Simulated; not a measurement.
**Molecular dynamics, with input and output: AlNH4 (part 1 of 3)**

AlNH4, computed with RKS CAM-B3LYP-D4/6-31G.

It belongs to a series of runs on one base structure; here: dynamics from the start.

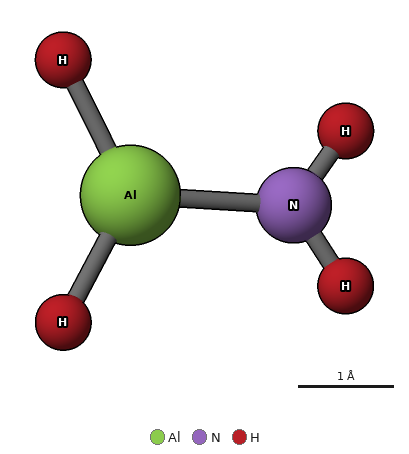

*The input geometry (ball-and-stick view, seen at a tilt). Sticks mark near contacts.*

Bond lengths as drawn: Al–H 1.60 Å, Al–N 1.78 Å and H–N 1.01 Å.

### Input
```yaml
crystal:
  periodic: [false, false, false]
  atoms:
    - { symbol: Al, position_ang: [0.0, 0.0, 0.039606] }
    - { symbol: "N", position_ang: [0.0, 0.0, 1.82409] }
    - { symbol: H, position_ang: [-0.832453, -0.075812, 2.39237] }
    - { symbol: H, position_ang: [0.832453, 0.075812, 2.39237] }
    - { symbol: H, position_ang: [1.411279, 0.123255, -0.694218] }
    - { symbol: H, position_ang: [-1.411279, -0.123255, -0.694218] }
basis:
  gaussian: { orbitals: "6-31G" }
hamiltonian:
  xc: cam_b3lyp
  dispersion: d4
md:
  timestep: 1.0
  n_steps: 250
  ensemble: nvt_nose_hoover
  temperature: 300.0
  initial_velocities: maxwell_boltzmann
  seed: 967073
  nose_hoover: { tau: 300.0, chain_length: 3 }
```

Launched with:
```bash
dft run input.yaml --threads 1 --pin off --max-ram 2048MiB --backend cpu --events-out ev --progress --plain --runs-dir out
```

### What the program printed
```
Engine: dft, aarch64-unknown-linux-gnu
Functional definition: CAM-B3LYP
  parameter alpha = 0.19
  parameter beta = 0.46
  parameter omega = 0.33/bohr
  parameter ac = 0.81
  exchange = (1 - alpha - beta)*b88_x + beta*b88_x_sr(omega) + alpha*exact_x + beta*exact_x_lr(omega)
  correlation = (1 - ac)*vwn5_c + ac*lyp_c
426 factors; integrals over basis functions are off by at most 1.6e-4 eV
183 factors; integrals over basis functions are off by at most 9.1e-7 eV
mean field evaluation 1: about -8145.4298 eV, gradient 5.0e1 eV
mean field evaluation 2: about -8139.2482 eV, gradient 6.9e1 eV
mean field evaluation 4: about -8150.5802 eV, gradient 2.2e-1 eV
mean field evaluation 8: about -8150.5773 eV, gradient 7.2e-3 eV
mean field -8150.57726024 eV, -299.5281896542 hartree, gradient 2.9e-5 eV, S^2 0.000000; 0 other end points of the search recorded, 0 dependent functions left out
the calculation of the forces begins
reference -8150.57736999 eV, -299.5281936874 hartree; 12, 12 occupied and 18, 18 virtual orbitals, 426 factors
md step     0: t =     0.00 fs  T =   300.0 K  F+E_penalty+E_count = -8150.63028388 eV  E_kin = 0.155112 eV  conserved = -8150.47517188 eV  (22 SCF iters)
these checks for a lower state are left out or cut short: starts, cluster_reference, orbital_swaps, neighbouring_geometries, increment
426 factors; integrals over basis functions are off by at most 1.6e-4 eV
183 factors; integrals over basis functions are off by at most 9.1e-7 eV
mean field evaluation 16: about -8150.5766 eV, gradient 2.0e-3 eV
mean field -8150.57359771 eV, -299.5280550585 hartree, gradient 3.4e-5 eV, S^2 0.000000; 0 other end points of the search recorded, 0 dependent functions left out
the calculation of the forces begins
reference -8150.57370749 eV, -299.5280590928 hartree; 12, 12 occupied and 18, 18 virtual orbitals, 426 factors
md step     1: t =     1.00 fs  T =   293.1 K  F+E_penalty+E_count = -8150.62662193 eV  E_kin = 0.151559 eV  conserved = -8150.47506339 eV  (20 SCF iters, 3 dispersion substeps)
[... from here on the SCF iterations and repeated set-up lines of each step are left out, up to the last step ...]
md step     2: t =     2.00 fs  T =   275.4 K  F+E_penalty+E_count = -8150.61723229 eV  E_kin = 0.142374 eV  conserved = -8150.47485882 eV  (21 SCF iters, 3 dispersion substeps)
md step     3: t =     3.00 fs  T =   252.2 K  F+E_penalty+E_count = -8150.60517992 eV  E_kin = 0.130382 eV  conserved = -8150.47479876 eV  (20 SCF iters, 3 dispersion substeps)
md step     4: t =     4.00 fs  T =   225.8 K  F+E_penalty+E_count = -8150.59157389 eV  E_kin = 0.116763 eV  conserved = -8150.47481235 eV  (21 SCF iters, 3 dispersion substeps)
md step     5: t =     5.00 fs  T =   196.8 K  F+E_penalty+E_count = -8150.57644804 eV  E_kin = 0.101739 eV  conserved = -8150.47471142 eV  (21 SCF iters, 3 dispersion substeps)
md step     6: t =     6.00 fs  T =   167.9 K  F+E_penalty+E_count = -8150.56134248 eV  E_kin = 0.086785 eV  conserved = -8150.47456132 eV  (21 SCF iters, 3 dispersion substeps)
md step     7: t =     7.00 fs  T =   142.9 K  F+E_penalty+E_count = -8150.54842278 eV  E_kin = 0.073864 eV  conserved = -8150.47456521 eV  (22 SCF iters, 3 dispersion substeps)
md step     8: t =     8.00 fs  T =   121.6 K  F+E_penalty+E_count = -8150.53760651 eV  E_kin = 0.062890 eV  conserved = -8150.47472612 eV  (22 SCF iters, 3 dispersion substeps)
md step     9: t =     9.00 fs  T =   100.1 K  F+E_penalty+E_count = -8150.52657126 eV  E_kin = 0.051776 eV  conserved = -8150.47480792 eV  (21 SCF iters, 3 dispersion substeps)
md step    10: t =    10.00 fs  T =    76.5 K  F+E_penalty+E_count = -8150.51418371 eV  E_kin = 0.039531 eV  conserved = -8150.47466846 eV  (22 SCF iters, 3 dispersion substeps)
md step    11: t =    11.00 fs  T =    54.2 K  F+E_penalty+E_count = -8150.50248619 eV  E_kin = 0.028016 eV  conserved = -8150.47448850 eV  (20 SCF iters, 3 dispersion substeps)
md step    12: t =    12.00 fs  T =    38.1 K  F+E_penalty+E_count = -8150.49413954 eV  E_kin = 0.019698 eV  conserved = -8150.47446269 eV  (20 SCF iters, 3 dispersion substeps)
md step    13: t =    13.00 fs  T =    29.5 K  F+E_penalty+E_count = -8150.48969670 eV  E_kin = 0.015242 eV  conserved = -8150.47447810 eV  (19 SCF iters, 3 dispersion substeps)
md step    14: t =    14.00 fs  T =    28.4 K  F+E_penalty+E_count = -8150.48905939 eV  E_kin = 0.014685 eV  conserved = -8150.47439969 eV  (19 SCF iters, 3 dispersion substeps)
md step    15: t =    15.00 fs  T =    36.7 K  F+E_penalty+E_count = -8150.49332046 eV  E_kin = 0.018990 eV  conserved = -8150.47435822 eV  (19 SCF iters, 3 dispersion substeps)
md step    16: t =    16.00 fs  T =    55.1 K  F+E_penalty+E_count = -8150.50295609 eV  E_kin = 0.028469 eV  conserved = -8150.47451960 eV  (19 SCF iters, 3 dispersion substeps)
md step    17: t =    17.00 fs  T =    78.8 K  F+E_penalty+E_count = -8150.51548924 eV  E_kin = 0.040745 eV  conserved = -8150.47478387 eV  (20 SCF iters, 3 dispersion substeps)
md step    18: t =    18.00 fs  T =   100.8 K  F+E_penalty+E_count = -8150.52697378 eV  E_kin = 0.052137 eV  conserved = -8150.47488555 eV  (21 SCF iters, 3 dispersion substeps)
md step    19: t =    19.00 fs  T =   118.2 K  F+E_penalty+E_count = -8150.53584215 eV  E_kin = 0.061137 eV  conserved = -8150.47476784 eV  (21 SCF iters, 3 dispersion substeps)
md step    20: t =    20.00 fs  T =   133.7 K  F+E_penalty+E_count = -8150.54369802 eV  E_kin = 0.069103 eV  conserved = -8150.47467381 eV  (19 SCF iters, 3 dispersion substeps)
md step    21: t =    21.00 fs  T =   149.4 K  F+E_penalty+E_count = -8150.55190338 eV  E_kin = 0.077266 eV  conserved = -8150.47473486 eV  (22 SCF iters, 3 dispersion substeps)
md step    22: t =    22.00 fs  T =   164.5 K  F+E_penalty+E_count = -8150.55970742 eV  E_kin = 0.085054 eV  conserved = -8150.47477223 eV  (21 SCF iters, 3 dispersion substeps)
md step    23: t =    23.00 fs  T =   178.1 K  F+E_penalty+E_count = -8150.56662807 eV  E_kin = 0.092092 eV  conserved = -8150.47467976 eV  (20 SCF iters, 3 dispersion substeps)
md step    24: t =    24.00 fs  T =   192.4 K  F+E_penalty+E_count = -8150.57394019 eV  E_kin = 0.099488 eV  conserved = -8150.47462389 eV  (20 SCF iters, 3 dispersion substeps)
md step    25: t =    25.00 fs  T =   208.5 K  F+E_penalty+E_count = -8150.58236199 eV  E_kin = 0.107811 eV  conserved = -8150.47475331 eV  (20 SCF iters, 3 dispersion substeps)
md step    26: t =    26.00 fs  T =   222.8 K  F+E_penalty+E_count = -8150.58993443 eV  E_kin = 0.115219 eV  conserved = -8150.47495142 eV  (21 SCF iters, 3 dispersion substeps)
md step    27: t =    27.00 fs  T =   230.2 K  F+E_penalty+E_count = -8150.59372560 eV  E_kin = 0.119013 eV  conserved = -8150.47498452 eV  (22 SCF iters, 3 dispersion substeps)
md step    28: t =    28.00 fs  T =   229.5 K  F+E_penalty+E_count = -8150.59318587 eV  E_kin = 0.118653 eV  conserved = -8150.47484202 eV  (21 SCF iters, 3 dispersion substeps)
md step    29: t =    29.00 fs  T =   224.1 K  F+E_penalty+E_count = -8150.59026702 eV  E_kin = 0.115863 eV  conserved = -8150.47475066 eV  (21 SCF iters, 3 dispersion substeps)
md step    30: t =    30.00 fs  T =   216.4 K  F+E_penalty+E_count = -8150.58626658 eV  E_kin = 0.111872 eV  conserved = -8150.47477883 eV  (22 SCF iters, 3 dispersion substeps)
md step    31: t =    31.00 fs  T =   206.1 K  F+E_penalty+E_count = -8150.58086901 eV  E_kin = 0.106539 eV  conserved = -8150.47474987 eV  (21 SCF iters, 3 dispersion substeps)
md step    32: t =    32.00 fs  T =   194.1 K  F+E_penalty+E_count = -8150.57453567 eV  E_kin = 0.100366 eV  conserved = -8150.47462497 eV  (21 SCF iters, 3 dispersion substeps)
md step    33: t =    33.00 fs  T =   183.6 K  F+E_penalty+E_count = -8150.56905454 eV  E_kin = 0.094954 eV  conserved = -8150.47458916 eV  (21 SCF iters, 3 dispersion substeps)
md step    34: t =    34.00 fs  T =   175.5 K  F+E_penalty+E_count = -8150.56494173 eV  E_kin = 0.090738 eV  conserved = -8150.47472563 eV  (21 SCF iters, 3 dispersion substeps)
md step    35: t =    35.00 fs  T =   166.2 K  F+E_penalty+E_count = -8150.56024412 eV  E_kin = 0.085941 eV  conserved = -8150.47485744 eV  (20 SCF iters, 3 dispersion substeps)
md step    36: t =    36.00 fs  T =   152.6 K  F+E_penalty+E_count = -8150.55309584 eV  E_kin = 0.078893 eV  conserved = -8150.47478733 eV  (21 SCF iters, 3 dispersion substeps)
md step    37: t =    37.00 fs  T =   136.5 K  F+E_penalty+E_count = -8150.54453833 eV  E_kin = 0.070552 eV  conserved = -8150.47460059 eV  (21 SCF iters, 3 dispersion substeps)
md step    38: t =    38.00 fs  T =   122.6 K  F+E_penalty+E_count = -8150.53728004 eV  E_kin = 0.063375 eV  conserved = -8150.47454510 eV  (20 SCF iters, 3 dispersion substeps)
md step    39: t =    39.00 fs  T =   112.7 K  F+E_penalty+E_count = -8150.53223143 eV  E_kin = 0.058279 eV  conserved = -8150.47461736 eV  (20 SCF iters, 3 dispersion substeps)
md step    40: t =    40.00 fs  T =   105.6 K  F+E_penalty+E_count = -8150.52850480 eV  E_kin = 0.054586 eV  conserved = -8150.47460865 eV  (21 SCF iters, 3 dispersion substeps)
md step    41: t =    41.00 fs  T =   101.4 K  F+E_penalty+E_count = -8150.52625380 eV  E_kin = 0.052452 eV  conserved = -8150.47451438 eV  (21 SCF iters, 3 dispersion substeps)
md step    42: t =    42.00 fs  T =   102.5 K  F+E_penalty+E_count = -8150.52677723 eV  E_kin = 0.052989 eV  conserved = -8150.47452527 eV  (20 SCF iters, 3 dispersion substeps)
md step    43: t =    43.00 fs  T =   108.2 K  F+E_penalty+E_count = -8150.52985559 eV  E_kin = 0.055931 eV  conserved = -8150.47468722 eV  (22 SCF iters, 3 dispersion substeps)
md step    44: t =    44.00 fs  T =   114.3 K  F+E_penalty+E_count = -8150.53309734 eV  E_kin = 0.059075 eV  conserved = -8150.47481276 eV  (20 SCF iters, 3 dispersion substeps)
md step    45: t =    45.00 fs  T =   117.5 K  F+E_penalty+E_count = -8150.53465307 eV  E_kin = 0.060730 eV  conserved = -8150.47474351 eV  (21 SCF iters, 3 dispersion substeps)
md step    46: t =    46.00 fs  T =   119.4 K  F+E_penalty+E_count = -8150.53547966 eV  E_kin = 0.061742 eV  conserved = -8150.47458948 eV  (21 SCF iters, 3 dispersion substeps)
md step    47: t =    47.00 fs  T =   123.9 K  F+E_penalty+E_count = -8150.53775766 eV  E_kin = 0.064081 eV  conserved = -8150.47456116 eV  (20 SCF iters, 3 dispersion substeps)
md step    48: t =    48.00 fs  T =   132.0 K  F+E_penalty+E_count = -8150.54194771 eV  E_kin = 0.068241 eV  conserved = -8150.47462649 eV  (20 SCF iters, 3 dispersion substeps)
md step    49: t =    49.00 fs  T =   142.2 K  F+E_penalty+E_count = -8150.54717632 eV  E_kin = 0.073508 eV  conserved = -8150.47462774 eV  (21 SCF iters, 3 dispersion substeps)
md step    50: t =    50.00 fs  T =   154.3 K  F+E_penalty+E_count = -8150.55337341 eV  E_kin = 0.079767 eV  conserved = -8150.47460888 eV  (21 SCF iters, 3 dispersion substeps)
md step    51: t =    51.00 fs  T =   168.4 K  F+E_penalty+E_count = -8150.56070808 eV  E_kin = 0.087047 eV  conserved = -8150.47471173 eV  (20 SCF iters, 3 dispersion substeps)
md step    52: t =    52.00 fs  T =   181.5 K  F+E_penalty+E_count = -8150.56762939 eV  E_kin = 0.093840 eV  conserved = -8150.47489225 eV  (21 SCF iters, 3 dispersion substeps)
md step    53: t =    53.00 fs  T =   189.0 K  F+E_penalty+E_count = -8150.57151012 eV  E_kin = 0.097717 eV  conserved = -8150.47495377 eV  (20 SCF iters, 3 dispersion substeps)
md step    54: t =    54.00 fs  T =   189.3 K  F+E_penalty+E_count = -8150.57150323 eV  E_kin = 0.097901 eV  conserved = -8150.47482132 eV  (20 SCF iters, 3 dispersion substeps)
md step    55: t =    55.00 fs  T =   186.0 K  F+E_penalty+E_count = -8150.56958723 eV  E_kin = 0.096195 eV  conserved = -8150.47467102 eV  (20 SCF iters, 3 dispersion substeps)
md step    56: t =    56.00 fs  T =   183.1 K  F+E_penalty+E_count = -8150.56801282 eV  E_kin = 0.094675 eV  conserved = -8150.47467566 eV  (20 SCF iters, 3 dispersion substeps)
md step    57: t =    57.00 fs  T =   180.9 K  F+E_penalty+E_count = -8150.56685911 eV  E_kin = 0.093520 eV  conserved = -8150.47473593 eV  (21 SCF iters, 3 dispersion substeps)
md step    58: t =    58.00 fs  T =   178.1 K  F+E_penalty+E_count = -8150.56534999 eV  E_kin = 0.092100 eV  conserved = -8150.47470584 eV  (21 SCF iters, 3 dispersion substeps)
md step    59: t =    59.00 fs  T =   175.4 K  F+E_penalty+E_count = -8150.56386530 eV  E_kin = 0.090711 eV  conserved = -8150.47466923 eV  (20 SCF iters, 3 dispersion substeps)
md step    60: t =    60.00 fs  T =   173.4 K  F+E_penalty+E_count = -8150.56283247 eV  E_kin = 0.089652 eV  conserved = -8150.47475468 eV  (21 SCF iters, 3 dispersion substeps)
md step    61: t =    61.00 fs  T =   169.6 K  F+E_penalty+E_count = -8150.56092683 eV  E_kin = 0.087666 eV  conserved = -8150.47489479 eV  (21 SCF iters, 3 dispersion substeps)
md step    62: t =    62.00 fs  T =   160.2 K  F+E_penalty+E_count = -8150.55603173 eV  E_kin = 0.082808 eV  conserved = -8150.47491461 eV  (21 SCF iters, 3 dispersion substeps)
md step    63: t =    63.00 fs  T =   144.6 K  F+E_penalty+E_count = -8150.54780129 eV  E_kin = 0.074782 eV  conserved = -8150.47476498 eV  (21 SCF iters, 3 dispersion substeps)
md step    64: t =    64.00 fs  T =   126.8 K  F+E_penalty+E_count = -8150.53837116 eV  E_kin = 0.065569 eV  conserved = -8150.47459707 eV  (20 SCF iters, 3 dispersion substeps)
md step    65: t =    65.00 fs  T =   111.2 K  F+E_penalty+E_count = -8150.53020291 eV  E_kin = 0.057497 eV  conserved = -8150.47454442 eV  (21 SCF iters, 3 dispersion substeps)
md step    66: t =    66.00 fs  T =    99.7 K  F+E_penalty+E_count = -8150.52420379 eV  E_kin = 0.051544 eV  conserved = -8150.47453794 eV  (20 SCF iters, 3 dispersion substeps)
md step    67: t =    67.00 fs  T =    92.9 K  F+E_penalty+E_count = -8150.52059942 eV  E_kin = 0.048014 eV  conserved = -8150.47450064 eV  (21 SCF iters, 3 dispersion substeps)
md step    68: t =    68.00 fs  T =    91.6 K  F+E_penalty+E_count = -8150.51994600 eV  E_kin = 0.047385 eV  conserved = -8150.47451261 eV  (22 SCF iters, 3 dispersion substeps)
md step    69: t =    69.00 fs  T =    95.6 K  F+E_penalty+E_count = -8150.52204685 eV  E_kin = 0.049408 eV  conserved = -8150.47462719 eV  (21 SCF iters, 3 dispersion substeps)
md step    70: t =    70.00 fs  T =   101.5 K  F+E_penalty+E_count = -8150.52521050 eV  E_kin = 0.052500 eV  conserved = -8150.47473915 eV  (21 SCF iters, 3 dispersion substeps)
md step    71: t =    71.00 fs  T =   106.6 K  F+E_penalty+E_count = -8150.52777293 eV  E_kin = 0.055126 eV  conserved = -8150.47471939 eV  (20 SCF iters, 3 dispersion substeps)
md step    72: t =    72.00 fs  T =   111.3 K  F+E_penalty+E_count = -8150.53000137 eV  E_kin = 0.057528 eV  conserved = -8150.47459164 eV  (21 SCF iters, 3 dispersion substeps)
md step    73: t =    73.00 fs  T =   118.7 K  F+E_penalty+E_count = -8150.53373516 eV  E_kin = 0.061383 eV  conserved = -8150.47452070 eV  (21 SCF iters, 3 dispersion substeps)
md step    74: t =    74.00 fs  T =   130.9 K  F+E_penalty+E_count = -8150.54002966 eV  E_kin = 0.067681 eV  conserved = -8150.47457234 eV  (21 SCF iters, 3 dispersion substeps)
md step    75: t =    75.00 fs  T =   146.8 K  F+E_penalty+E_count = -8150.54823253 eV  E_kin = 0.075899 eV  conserved = -8150.47461910 eV  (21 SCF iters, 3 dispersion substeps)
md step    76: t =    76.00 fs  T =   165.2 K  F+E_penalty+E_count = -8150.55768242 eV  E_kin = 0.085428 eV  conserved = -8150.47460984 eV  (20 SCF iters, 3 dispersion substeps)
md step    77: t =    77.00 fs  T =   186.0 K  F+E_penalty+E_count = -8150.56839863 eV  E_kin = 0.096168 eV  conserved = -8150.47466674 eV  (21 SCF iters, 3 dispersion substeps)
md step    78: t =    78.00 fs  T =   207.2 K  F+E_penalty+E_count = -8150.57944025 eV  E_kin = 0.107142 eV  conserved = -8150.47482535 eV  (20 SCF iters, 3 dispersion substeps)
md step    79: t =    79.00 fs  T =   224.5 K  F+E_penalty+E_count = -8150.58841369 eV  E_kin = 0.116093 eV  conserved = -8150.47494818 eV  (20 SCF iters, 3 dispersion substeps)
md step    80: t =    80.00 fs  T =   234.5 K  F+E_penalty+E_count = -8150.59344890 eV  E_kin = 0.121265 eV  conserved = -8150.47491987 eV  (21 SCF iters, 3 dispersion substeps)
md step    81: t =    81.00 fs  T =   237.8 K  F+E_penalty+E_count = -8150.59488999 eV  E_kin = 0.122936 eV  conserved = -8150.47480076 eV  (20 SCF iters, 3 dispersion substeps)
md step    82: t =    82.00 fs  T =   237.1 K  F+E_penalty+E_count = -8150.59440332 eV  E_kin = 0.122615 eV  conserved = -8150.47474824 eV  (20 SCF iters, 3 dispersion substeps)
md step    83: t =    83.00 fs  T =   234.1 K  F+E_penalty+E_count = -8150.59274199 eV  E_kin = 0.121033 eV  conserved = -8150.47478207 eV  (21 SCF iters, 3 dispersion substeps)
md step    84: t =    84.00 fs  T =   228.0 K  F+E_penalty+E_count = -8150.58947726 eV  E_kin = 0.117881 eV  conserved = -8150.47478033 eV  (20 SCF iters, 3 dispersion substeps)
md step    85: t =    85.00 fs  T =   218.9 K  F+E_penalty+E_count = -8150.58463863 eV  E_kin = 0.113188 eV  conserved = -8150.47474236 eV  (21 SCF iters, 3 dispersion substeps)
md step    86: t =    86.00 fs  T =   207.6 K  F+E_penalty+E_count = -8150.57873530 eV  E_kin = 0.107355 eV  conserved = -8150.47477636 eV  (21 SCF iters, 3 dispersion substeps)
md step    87: t =    87.00 fs  T =   193.3 K  F+E_penalty+E_count = -8150.57129810 eV  E_kin = 0.099940 eV  conserved = -8150.47485348 eV  (21 SCF iters, 3 dispersion substeps)
md step    88: t =    88.00 fs  T =   174.1 K  F+E_penalty+E_count = -8150.56126326 eV  E_kin = 0.090013 eV  conserved = -8150.47483604 eV  (21 SCF iters, 3 dispersion substeps)
md step    89: t =    89.00 fs  T =   150.7 K  F+E_penalty+E_count = -8150.54893248 eV  E_kin = 0.077909 eV  conserved = -8150.47469119 eV  (20 SCF iters, 3 dispersion substeps)
md step    90: t =    90.00 fs  T =   127.0 K  F+E_penalty+E_count = -8150.53646044 eV  E_kin = 0.065651 eV  conserved = -8150.47454739 eV  (20 SCF iters, 3 dispersion substeps)
md step    91: t =    91.00 fs  T =   106.9 K  F+E_penalty+E_count = -8150.52598613 eV  E_kin = 0.055256 eV  conserved = -8150.47452840 eV  (21 SCF iters, 3 dispersion substeps)
md step    92: t =    92.00 fs  T =    91.2 K  F+E_penalty+E_count = -8150.51789366 eV  E_kin = 0.047178 eV  conserved = -8150.47456565 eV  (20 SCF iters, 3 dispersion substeps)
md step    93: t =    93.00 fs  T =    79.6 K  F+E_penalty+E_count = -8150.51177327 eV  E_kin = 0.041137 eV  conserved = -8150.47453162 eV  (21 SCF iters, 3 dispersion substeps)
md step    94: t =    94.00 fs  T =    72.7 K  F+E_penalty+E_count = -8150.50812774 eV  E_kin = 0.037566 eV  conserved = -8150.47449875 eV  (21 SCF iters, 3 dispersion substeps)
md step    95: t =    95.00 fs  T =    71.1 K  F+E_penalty+E_count = -8150.50736784 eV  E_kin = 0.036751 eV  conserved = -8150.47459272 eV  (22 SCF iters, 3 dispersion substeps)
md step    96: t =    96.00 fs  T =    72.3 K  F+E_penalty+E_count = -8150.50810943 eV  E_kin = 0.037401 eV  conserved = -8150.47472504 eV  (22 SCF iters, 3 dispersion substeps)
md step    97: t =    97.00 fs  T =    73.0 K  F+E_penalty+E_count = -8150.50841402 eV  E_kin = 0.037746 eV  conserved = -8150.47472533 eV  (21 SCF iters, 3 dispersion substeps)
md step    98: t =    98.00 fs  T =    73.0 K  F+E_penalty+E_count = -8150.50825847 eV  E_kin = 0.037767 eV  conserved = -8150.47459077 eV  (21 SCF iters, 3 dispersion substeps)
md step    99: t =    99.00 fs  T =    75.9 K  F+E_penalty+E_count = -8150.50960168 eV  E_kin = 0.039263 eV  conserved = -8150.47448245 eV  (20 SCF iters, 3 dispersion substeps)
```

The CAM-B3LYP-D4/6-31G dynamics run behind this (6 atoms in its input) took 3.9 min of wall time on one thread of Arm Neoverse V1, with a peak memory of 0.087 GiB. The host was shared with other jobs. The program was a development build.
